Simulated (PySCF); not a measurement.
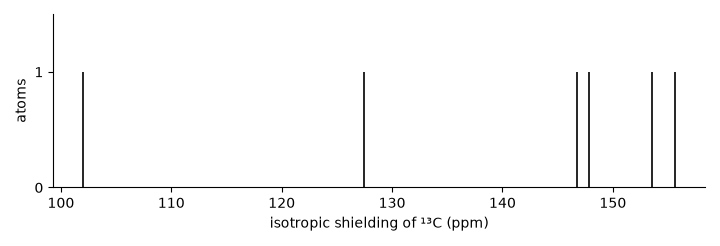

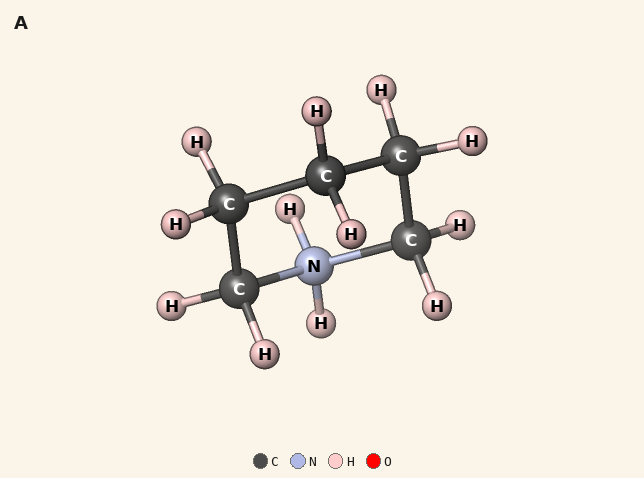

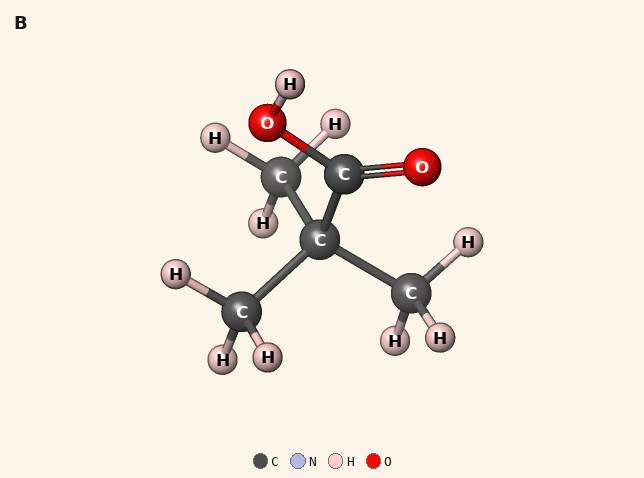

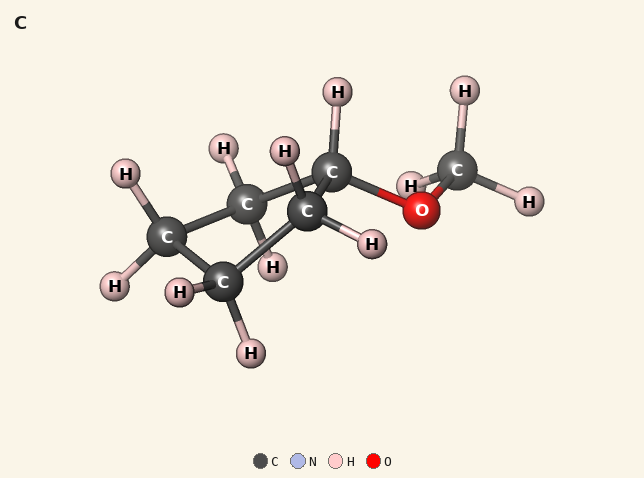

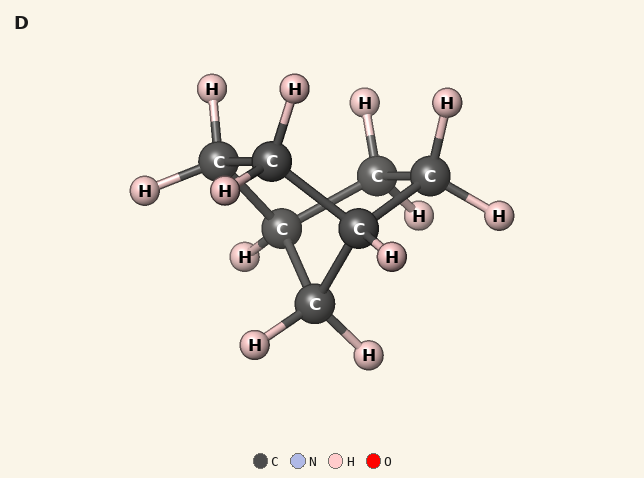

The sticks are computed shieldings of one of the molecules, for one fixed geometry (PBE0-D3(BJ)/def2-SVP) with near-equal lines merged to their mean. Low shielding means a high chemical shift. Method: GIAO B97-2/pcSseg-1 NMR shielding, non-relativistic, gas phase (PySCF 2.14.0).

Match the spectrum to a structure.

C, `COC1CCCC1`. Its 6 C atoms give lines at 102.0, 127.4, 146.8, 147.8, 153.5, 155.7 ppm.

Cost: 4 timed runs behind this (B97-2/pcSseg-1 NMR shielding; inputs of 17 to 19 atoms) needed 15 to 24 s of wall time each, on one thread (processor not recorded).
